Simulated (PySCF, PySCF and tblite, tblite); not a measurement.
# C3H5FSi: telling isomers apart by computed NMR, part 2 of 4

PySCF and tblite. Atoms count from 0. The steps go on from the part before.

### 9 Averages, isomer B: properties at PBE0/pcSseg-1

What the job is given:

```
{"job": {"study": "conf", "smiles": "C#C[C@H](F)[SiH3]", "search": {"seed": 4844, "n_embed": 60, "ff_keep": 14, "window": 2.5, "nmax": 6, "temps": [250, 298.15, 350], "t_ref": 298.15, "order": 0.002}, "level": {"nmr": {"xc": "PBE0", "basis": "pcSseg-1"}, "sp": {"xc": "TPSS", "basis": "def2-TZVP"}}, "kind": "conf"}, "charge": 0, "multiplicity": 1}
C      2.386395    -0.096753    -0.111877
C      1.263308     0.314286    -0.046773
C     -0.092678     0.785028     0.089556
F     -0.273483     1.365321     1.346809
Si    -1.380490    -0.645724    -0.086835
H      3.372200    -0.445601    -0.193708
H     -0.274270     1.592053    -0.631917
H     -2.697980    -0.039281     0.093032
H     -1.087282    -1.629670     0.950357
H     -1.206838    -1.195005    -1.431173
```

What it wrote:

```text
conformer  sym    E(xTB)   E(DFT)   G(298.15 K)  weight  dipole/D
    1     C1      0.000    0.000    0.000   1.0000    1.594

mean shielding (ppm) by class
class atoms           250 K   298.15 K      350 K
  0 C  0             96.458     96.458     96.458
  1 C  1            102.295    102.295    102.295
  2 C  2            109.166    109.166    109.166
  3 F  3            418.262    418.262    418.262
  4 Si 4            413.885    413.885    413.885
  5 H  5             29.097     29.097     29.097
  6 H  6             26.118     26.118     26.118
  7 H  7,8,9         27.656     27.656     27.656
```

The search (ETKDG and KDG, MMFF94s, GFN2-xTB) embedded 60 structures, kept 1 distinct ones after the force field and 1 after xTB; 1 was carried on (window 2.5 kcal/mol at the search's own energies). Energies: TPSS/def2-TZVP with D3(BJ).

Conformer by conformer (298 K):

```csv
no.,group,mirror pair,ΔE xTB,ΔE DFT,ΔG,weight (%),μ (D),"A, B, C (GHz)"
1,C1,no,0.00,0.00,0.00,100.0,1.59,"5.73, 2.85, 2.05"
```

Energies in kcal/mol. ΔG holds xTB vibrations and rotation, symmetry numbers and mirror pairs.

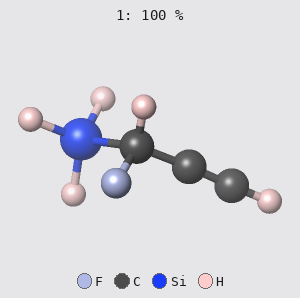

The one conformer.

Shifts against references run at the same level (¹³C TMS 186.9, ¹⁹F CFCl3 170.9, ²⁹Si TMS 349.2, ¹H TMS 31.72 ppm of shielding), by class of atoms, at 298 K:

```csv
atoms,environment,average
C0,terminal alkyne carbon,90.5
C1,alkyne carbon,84.6
C2,propargylic sp3 CH bonded to F and Si,77.8
H6,hydrogen on a propargylic sp3 CH bonded to F and Si,5.60
"H7, H8, H9",hydrogen on a silicon bonded to C,4.06
H5,hydrogen on a terminal alkyne carbon,2.62
F3,fluorine on an sp3 carbon,-247.3
Si4,"silicon bonded to C, 3 H",-64.7
```

Effective distances for nuclear Overhauser effects, ⟨r⁻⁶⟩^(−1/6) over all pairs of two classes (Å): H6···H7 3.16.

### 10 GFN2-xTB relaxation, isomer C, conformer 1

What the job is given:

```
{"job": {"xc": "GFN2-xTB", "basis": "xTB", "kind": "relax"}, "charge": 0, "multiplicity": 1}
F      2.127100    -1.444300    -0.077000
Si     1.395600    -0.002600    -0.114300
C     -0.326100    -0.213100     0.523000
C     -1.393200    -0.436700    -0.426100
C     -1.338000     0.734700     0.136400
H      1.436000     0.517300    -1.497100
H      2.164000     0.919800     0.769400
H     -0.432100    -0.654300     1.501100
H     -1.872200    -1.125800    -1.075100
H     -1.752400     1.709500     0.237200
```

What it wrote:

```text
step      E/eV     max force
  0    -418.46991    3.415
  1    -418.62162    2.130
  2    -418.65015    2.172
  3    -418.68561    0.277
  4    -418.69105    0.276
  5    -418.70406    0.277
  6    -418.70966    0.225
  7    -418.71505    0.164
  8    -418.71812    0.142
  9    -418.72042    0.144
 10    -418.72184    0.107
 11    -418.72290    0.100
 12    -418.72391    0.103
 13    -418.72497    0.099
 14    -418.72578    0.078
 15    -418.72622    0.047
 16    -418.72644    0.043
 17    -418.72663    0.045
 18    -418.72687    0.043
 19    -418.72708    0.043
 20    -418.72721    0.035
 21    -418.72721    0.035
 22    -418.72726    0.031
 23    -418.72739    0.066
 24    -418.72745    0.038
 25    -418.72749    0.026
 26    -418.72761    0.029
 27    -418.72768    0.040
 28    -418.72783    0.047
 29    -418.72792    0.037
 30    -418.72798    0.023
 31    -418.72802    0.020
 32    -418.72807    0.023
 33    -418.72810    0.020
 34    -418.72813    0.019
 35    -418.72816    0.018
 36    -418.72819    0.016
 37    -418.72821    0.017
 38    -418.72823    0.011
 39    -418.72824    0.009
 40    -418.72825    0.011
 41    -418.72826    0.011
 42    -418.72828    0.012
 43    -418.72829    0.010
 44    -418.72830    0.008
 45    -418.72831    0.008
 46    -418.72831    0.009
 47    -418.72832    0.008
 48    -418.72833    0.009
 49    -418.72834    0.010
 50    -418.72836    0.015
 51    -418.72839    0.021
 52    -418.72845    0.027
 53    -418.72850    0.025
 54    -418.72857    0.030
 55    -418.72865    0.041
 56    -418.72879    0.049
 57    -418.72897    0.048
 58    -418.72918    0.044
 59    -418.72934    0.025
 60    -418.72943    0.021
 61    -418.72949    0.021
 62    -418.72953    0.025
 63    -418.72962    0.026
 64    -418.72969    0.027
 65    -418.72990    0.038
 66    -418.72999    0.033
 67    -418.73007    0.025
 68    -418.73012    0.017
 69    -418.73017    0.023
 70    -418.73027    0.032
 71    -418.73041    0.035
 72    -418.73060    0.044
 73    -418.73083    0.050
 74    -418.73108    0.060
 75    -418.73113    0.041
 76    -418.73089    0.096
 77    -418.73132    0.014
 78    -418.73136    0.016
 79    -418.73140    0.029
 80    -418.73143    0.021
 81    -418.73152    0.016
 82    -418.73154    0.014
 83    -418.73155    0.008
 84    -418.73156    0.009
 85    -418.73157    0.012
 86    -418.73157    0.014
 87    -418.73159    0.016
 88    -418.73161    0.018
 89    -418.73162    0.011
 90    -418.73164    0.007
 91    -418.73164    0.008
 92    -418.73165    0.008
 93    -418.73165    0.007
 94    -418.73167    0.012
 95    -418.73168    0.007
 96    -418.73169    0.007
 97    -418.73169    0.004
```

Relaxing gained 0.262 eV and moved the atoms by 0.36 Å on average (rms).

GFN2-xTB relaxation, isomer C, conformer 2:

What the job is given:

```
{"job": {"xc": "GFN2-xTB", "basis": "xTB", "kind": "relax"}, "charge": 0, "multiplicity": 1}
F      1.483600    -0.133000    -1.598900
Si     1.400200     0.122400    -0.025000
C     -0.348200     0.056200     0.565800
C     -1.292500    -0.782600    -0.120600
C     -1.402400     0.489300    -0.310300
H      2.002800     1.440600     0.283300
H      2.211200    -0.924300     0.662300
H     -0.508500     0.220800     1.624200
H     -1.632700    -1.778600    -0.307000
H     -1.904600     1.293900    -0.796400
```

What it wrote:

```text
step      E/eV     max force
  0    -418.43865    3.672
  1    -418.56809    3.529
  2    -418.66452    1.399
  3    -418.69511    0.294
  4    -418.70351    0.284
  5    -418.71977    0.343
  6    -418.72548    0.261
  7    -418.73007    0.165
  8    -418.73215    0.134
  9    -418.73370    0.129
 10    -418.73463    0.111
 11    -418.73530    0.077
 12    -418.73589    0.067
 13    -418.73643    0.071
 14    -418.73672    0.046
 15    -418.73682    0.017
 16    -418.73682    0.017
 17    -418.73684    0.016
 18    -418.73690    0.018
 19    -418.73692    0.024
 20    -418.73695    0.016
 21    -418.73698    0.013
 22    -418.73700    0.013
 23    -418.73702    0.016
 24    -418.73704    0.011
 25    -418.73705    0.006
 26    -418.73705    0.007
 27    -418.73706    0.006
 28    -418.73706    0.008
 29    -418.73707    0.009
 30    -418.73708    0.009
 31    -418.73708    0.007
 32    -418.73709    0.006
 33    -418.73709    0.004
 34    -418.73709    0.003
```

Relaxing gained 0.298 eV and moved the atoms by 0.06 Å on average (rms).

### 11 Shieldings, isomer C, conformer 1: PBE0/pcSseg-1

What the job is given:

```
{"job": {"xc": "PBE0", "basis": "pcSseg-1", "kind": "nmr", "pop": false}, "charge": 0, "multiplicity": 1}
F      2.322478    -1.226587     0.396958
Si     1.443995     0.015015    -0.142470
C     -0.319185    -0.289811     0.439450
C     -1.501017    -0.289489    -0.511054
C     -1.415029     0.740479     0.264119
H      1.583293    -0.022052    -1.591439
H      2.061676     1.186256     0.466368
H     -0.409143    -0.938476     1.314074
H     -1.982730    -0.844429    -1.276671
H     -1.775455     1.673749     0.618139
```

What it wrote:

```text
coarse grid: 9072 points
cycle   1  E = -506.1251520490  dE =  5.947e-01  |g| = 5.719e-01  |ddm| = 2.846e+00
cycle   2  E = -506.0742814708  dE =  5.087e-02  |g| = 8.356e-01  |ddm| = 1.087e+00
cycle   3  E = -506.1839755238  dE = -1.097e-01  |g| = 5.641e-02  |ddm| = 6.500e-01
cycle   4  E = -506.1844664825  dE = -4.910e-04  |g| = 2.812e-02  |ddm| = 6.789e-02
cycle   5  E = -506.1846462903  dE = -1.798e-04  |g| = 6.030e-03  |ddm| = 2.922e-02
cycle   6  E = -506.1846519244  dE = -5.634e-06  |g| = 3.449e-03  |ddm| = 6.718e-03
cycle   7  E = -506.1846548718  dE = -2.947e-06  |g| = 5.561e-04  |ddm| = 2.990e-03
final grid: 84016 points
cycle   8  E = -506.2200713827  dE = -1.875e-05  |g| = 5.068e-03  |ddm| = 2.056e-02
cycle   9  E = -506.2200691223  dE =  2.260e-06  |g| = 5.914e-03  |ddm| = 1.112e-02
cycle  10  E = -506.2200782073  dE = -9.085e-06  |g| = 5.179e-04  |ddm| = 5.776e-03
cycle  11  E = -506.2200782523  dE = -4.498e-08  |g| = 2.473e-04  |ddm| = 5.513e-04
cycle  12  E = -506.2200782660  dE = -1.369e-08  |g| = 6.556e-05  |ddm| = 2.159e-04
cycle  13  E = -506.2200782669  dE = -9.486e-10  |g| = 2.055e-05  |ddm| = 6.228e-05
converged SCF energy = -506.2200782669

GIAO shielding tensors (ppm)
atom      isotropic    diamagn.    paramagn.     s11        s22        s33       span
  0 F      387.628     467.741     -80.113    359.332    374.399    429.153     69.821
  1 Si     346.565     876.489    -529.924    318.770    323.774    397.150     78.379
  2 C      183.036     245.814     -62.778    138.561    149.709    260.838    122.277
  3 C       68.752     254.836    -186.084    -82.291    107.842    180.705    262.996
  4 C       73.124     255.862    -182.738    -75.480    112.463    182.389    257.869
  5 H       27.063      28.666      -1.602     24.335     25.443     31.413      7.078
  6 H       26.644      28.552      -1.908     23.080     25.521     31.332      8.251
  7 H       30.859      29.579       1.279     24.043     27.765     40.767     16.724
  8 H       24.342      31.934      -7.592     20.497     25.148     27.380      6.883
  9 H       24.645      32.236      -7.591     21.079     25.291     27.564      6.485
```

Run time: 5.9 s. Hardware: 1 thread of Arm Neoverse V1, shared host.

Key values: HOMO -7.18 eV, LUMO -0.42 eV; dipole 2.62 D.

### 12 Single-point energy, isomer C, conformer 1: TPSS/def2-TZVP

Changed since step 11:

```diff
@@ -1,2 +1,2 @@
-{"job": {"xc": "PBE0", "basis": "pcSseg-1", "kind": "nmr", "pop": false}, "charge": 0, "multiplicity": 1}
+{"job": {"xc": "TPSS", "basis": "def2-TZVP", "kind": "sp"}, "charge": 0, "multiplicity": 1}
 F      2.322478    -1.226587     0.396958
```

What it wrote:

```text
coarse grid: 39616 points
cycle   1  E = -506.6831756997  dE =  4.876e-01  |g| = 6.962e-01  |ddm| = 2.568e+00
cycle   2  E = -506.4676561601  dE =  2.155e-01  |g| = 1.340e+00  |ddm| = 1.849e+00
cycle   3  E = -506.7686351610  dE = -3.010e-01  |g| = 1.442e-01  |ddm| = 1.387e+00
cycle   4  E = -506.7720302375  dE = -3.395e-03  |g| = 6.376e-02  |ddm| = 1.569e-01
cycle   5  E = -506.7729177770  dE = -8.875e-04  |g| = 1.879e-02  |ddm| = 6.601e-02
cycle   6  E = -506.7729671870  dE = -4.941e-05  |g| = 1.235e-02  |ddm| = 1.947e-02
cycle   7  E = -506.7730064725  dE = -3.929e-05  |g| = 2.470e-03  |ddm| = 9.771e-03
cycle   8  E = -506.7730078791  dE = -1.407e-06  |g| = 6.646e-04  |ddm| = 2.105e-03
final grid: 84016 points
cycle   9  E = -506.7731241341  dE =  4.499e-09  |g| = 1.332e-03  |ddm| = 6.160e-03
cycle  10  E = -506.7731229082  dE =  1.226e-06  |g| = 2.635e-03  |ddm| = 3.056e-03
cycle  11  E = -506.7731245055  dE = -1.597e-06  |g| = 4.395e-04  |ddm| = 2.068e-03
cycle  12  E = -506.7731245566  dE = -5.101e-08  |g| = 4.603e-05  |ddm| = 3.261e-04
cycle  13  E = -506.7731245570  dE = -4.123e-10  |g| = 1.468e-05  |ddm| = 4.575e-05
converged SCF energy = -506.7731245570
```

Wall time 20 s (1 thread of Arm Neoverse V1, shared host).

In short: HOMO -6.01 eV, LUMO -1.30 eV; dipole 2.40 D.

### 13 Shieldings, isomer C, conformer 2: PBE0/pcSseg-1

What the job is given:

```
{"job": {"xc": "PBE0", "basis": "pcSseg-1", "kind": "nmr", "pop": false}, "charge": 0, "multiplicity": 1}
F      1.474184    -0.119600    -1.536351
Si     1.462293     0.136679     0.057067
C     -0.340673     0.065556     0.591245
C     -1.344573    -0.796103    -0.150023
C     -1.454940     0.475324    -0.352330
H      2.058718     1.455189     0.222753
H      2.267432    -0.943585     0.610615
H     -0.530502     0.218292     1.655088
H     -1.656637    -1.797043    -0.313236
H     -1.926420     1.309945    -0.807356
```

What it wrote:

```text
coarse grid: 9072 points
cycle   1  E = -506.1263499509  dE =  5.945e-01  |g| = 5.710e-01  |ddm| = 2.859e+00
cycle   2  E = -506.0736572454  dE =  5.269e-02  |g| = 8.383e-01  |ddm| = 1.111e+00
cycle   3  E = -506.1849800118  dE = -1.113e-01  |g| = 5.467e-02  |ddm| = 6.831e-01
cycle   4  E = -506.1854215269  dE = -4.415e-04  |g| = 2.895e-02  |ddm| = 6.828e-02
cycle   5  E = -506.1856122480  dE = -1.907e-04  |g| = 4.713e-03  |ddm| = 2.895e-02
cycle   6  E = -506.1856164674  dE = -4.219e-06  |g| = 1.747e-03  |ddm| = 5.122e-03
final grid: 84016 points
cycle   7  E = -506.2209121050  dE = -1.895e-05  |g| = 5.143e-03  |ddm| = 1.846e-02
cycle   8  E = -506.2209085482  dE =  3.557e-06  |g| = 6.392e-03  |ddm| = 1.092e-02
cycle   9  E = -506.2209190175  dE = -1.047e-05  |g| = 4.526e-04  |ddm| = 5.878e-03
cycle  10  E = -506.2209190529  dE = -3.542e-08  |g| = 1.885e-04  |ddm| = 5.067e-04
cycle  11  E = -506.2209190603  dE = -7.409e-09  |g| = 4.536e-05  |ddm| = 1.998e-04
cycle  12  E = -506.2209190606  dE = -3.008e-10  |g| = 2.261e-05  |ddm| = 4.599e-05
converged SCF energy = -506.2209190606

GIAO shielding tensors (ppm)
atom      isotropic    diamagn.    paramagn.     s11        s22        s33       span
  0 F      402.081     470.273     -68.192    363.552    414.430    428.262     64.710
  1 Si     354.211     876.949    -522.738    323.473    332.508    406.653     83.180
  2 C      182.757     247.790     -65.033    139.912    147.832    260.528    120.616
  3 C       70.975     254.637    -183.662    -77.999    110.121    180.802    258.800
  4 C       71.001     254.650    -183.649    -77.973    110.166    180.810    258.783
  5 H       26.601      28.377      -1.777     23.765     24.636     31.401      7.636
  6 H       26.600      28.378      -1.778     23.767     24.634     31.399      7.631
  7 H       31.306      29.825       1.481     24.739     27.429     41.751     17.012
  8 H       24.499      31.971      -7.472     20.780     25.279     27.437      6.656
  9 H       24.499      31.973      -7.474     20.781     25.278     27.439      6.659
```

Run time: 6 s. Hardware: 1 thread of Arm Neoverse V1, shared host.

In short: HOMO -7.11 eV, LUMO -0.24 eV; dipole 1.87 D.

### 14 Single-point energy, isomer C, conformer 2: TPSS/def2-TZVP

Changed since step 13:

```diff
@@ -1,2 +1,2 @@
-{"job": {"xc": "PBE0", "basis": "pcSseg-1", "kind": "nmr", "pop": false}, "charge": 0, "multiplicity": 1}
+{"job": {"xc": "TPSS", "basis": "def2-TZVP", "kind": "sp"}, "charge": 0, "multiplicity": 1}
 F      1.474184    -0.119600    -1.536351
```

What it wrote:

```text
coarse grid: 39616 points
cycle   1  E = -506.6835726926  dE =  4.874e-01  |g| = 6.961e-01  |ddm| = 2.667e+00
cycle   2  E = -506.4586420378  dE =  2.249e-01  |g| = 1.354e+00  |ddm| = 2.145e+00
cycle   3  E = -506.7693969147  dE = -3.108e-01  |g| = 1.394e-01  |ddm| = 1.684e+00
cycle   4  E = -506.7724807775  dE = -3.084e-03  |g| = 6.644e-02  |ddm| = 1.588e-01
cycle   5  E = -506.7734665654  dE = -9.858e-04  |g| = 1.396e-02  |ddm| = 7.985e-02
cycle   6  E = -506.7735057428  dE = -3.918e-05  |g| = 5.604e-03  |ddm| = 1.344e-02
cycle   7  E = -506.7735140847  dE = -8.342e-06  |g| = 8.283e-04  |ddm| = 5.804e-03
final grid: 84016 points
cycle   8  E = -506.7735277370  dE =  1.307e-07  |g| = 1.455e-03  |ddm| = 4.102e-03
cycle   9  E = -506.7735268382  dE =  8.987e-07  |g| = 2.580e-03  |ddm| = 3.728e-03
cycle  10  E = -506.7735281583  dE = -1.320e-06  |g| = 3.322e-04  |ddm| = 2.293e-03
cycle  11  E = -506.7735281861  dE = -2.786e-08  |g| = 6.883e-05  |ddm| = 2.663e-04
cycle  12  E = -506.7735281872  dE = -1.120e-09  |g| = 1.986e-05  |ddm| = 6.016e-05
cycle  13  E = -506.7735281873  dE = -8.185e-11  |g| = 3.721e-06  |ddm| = 1.749e-05
converged SCF energy = -506.7735281873
```

Run time: 21 s. Hardware: 1 thread of Arm Neoverse V1, shared host.

This run: HOMO -5.96 eV, LUMO -1.15 eV; dipole 1.78 D.

[end of part 2 of 4]
